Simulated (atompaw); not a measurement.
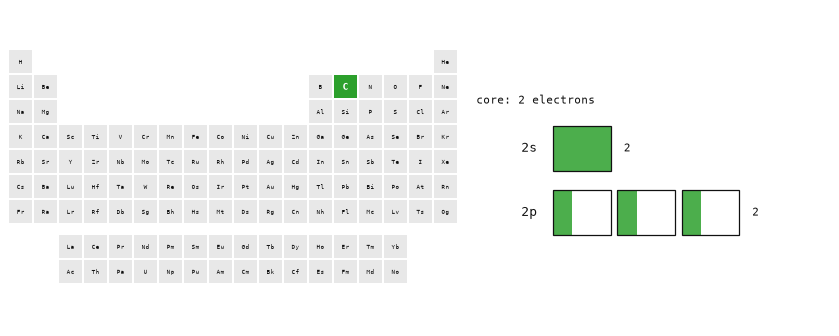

*Left, the place of carbon in the periodic table; right, the valence shells of the reference configuration: a box for each of the 2l + 1 orbitals, shaded by the share of the shell that is filled, with the electron count at the right.*

## C: pseudopotential generation

- system: carbon (C, Z = 6), core [He], reference valence 2s2 2p2, valence charge 4.
- method: PAW (atompaw) potential, PBE, scalar-relativistic, made with atompaw 4.2.0.5

**Input**
```
C 6
GGA-PBE scalarrelativistic loggrid 1500 logderivrange -3 5 201
2 2 0 0 0 0
2 1 2
0 0 0
c
v
v
1
1.55 1.55 1.30 1.10
y
-0.6
n
y
0.7
n
bloechl sinc
bessel
```

The lines that ask for output files, and the closing END, are left off the end of the input.

Hardware: 1 CPU thread, shared host.

Launched with:
```bash
atompaw < C.input > C.log
```

**Output**
```
 Completed calculations for C (AE)

 Exchange-correlation type: GGA, Perdew-Burke-Ernzerhof

 Radial integration grid is logarithmic
 r0 =   1.2320561E-03 h =   7.3923368E-03   n =      1500 rmax =   8.0000000E+01

 Scalar relativistic calculation

 AEatom converged in  29 iterations
   nz     =   6.00
   delta  =       9.256808148610E-17

 All Electron Orbital energies:
  n  l      occupancy      energy
  1  0      2.0000000E+00 -2.0093082E+01
  2  0      2.0000000E+00 -1.0106695E+00
  2  1      2.0000000E+00 -3.8847583E-01

 Total energy
   Total                    :      -75.52962648694758

 ---
 Completed calculations for C (SC)

 Exchange-correlation type: GGA, Perdew-Burke-Ernzerhof

 Radial integration grid is logarithmic
 r0 =   1.2320561E-03 h =   7.3923368E-03   n =      1500 rmax =   8.0000000E+01

 Scalar relativistic calculation

 SCatom converged in   1 iterations
   nz     =   6.00
   delta  =       2.165560395065E-17

 Valence Electron Orbital energies:
  n  l      occupancy      energy
   2  0      2.0000000E+00 -1.0106695E+00
   2  1      2.0000000E+00 -3.8847583E-01

 Total energy
   Total                    :      -75.52962648798879
   Valence                  :      -17.76542050414087

 PAW parameters:
       lmax =            1
         rc =    1.5544693562148060
        irc =          967
   rc_shape =    1.5544693562148060
    rc_vloc =    1.3015609543487630
    rc_core =    1.1060174518729549
   Vloc: truncated form - Vps(r)=A.sin(qr)/r for r<rc
   Projector type: Bloechl + Gram-Schmidt ortho.
   Sinc^2 compensation charge shape zeroed at rc

 Number of basis functions     4
 No.   n  nodes  l      Energy         Cp coeff         Occ
  1    2    1    0   -0.1010670E+01 -0.3060105E+01  0.2000000E+01
  2  999    2    0   -0.6000000E+00  0.2434077E+02  0.0000000E+00
  3    2    0    1   -0.3884758E+00  0.6326823E+01  0.2000000E+01
  4  999    1    1    0.7000000E+00  0.4806452E+02  0.0000000E+00

 Eigenvalues of overlap operator (in the basis of projectors):
    1       -9.35789729E-03
    2        7.15504654E-02
    3        2.23760289E+00
    4        3.14507507E+00

The overlap operator has at least one negative eigenvalue!
It might be not positive definite...
Program is stopping.
This probably means that your projectors are too similar
or that your PAW basis is incomplete.
Advice: try to change your input parameters (f.i. : reference energies).
```

**What the run reported**

```
 quantity                value
  outcome  ended with an error
wall time                1.3 s
```

**Diagnosis**

The generator stopped with the message “atompaw: The overlap operator has at least one negative eigenvalue!”. In words: the overlap operator built from these waves and projectors is not positive definite.
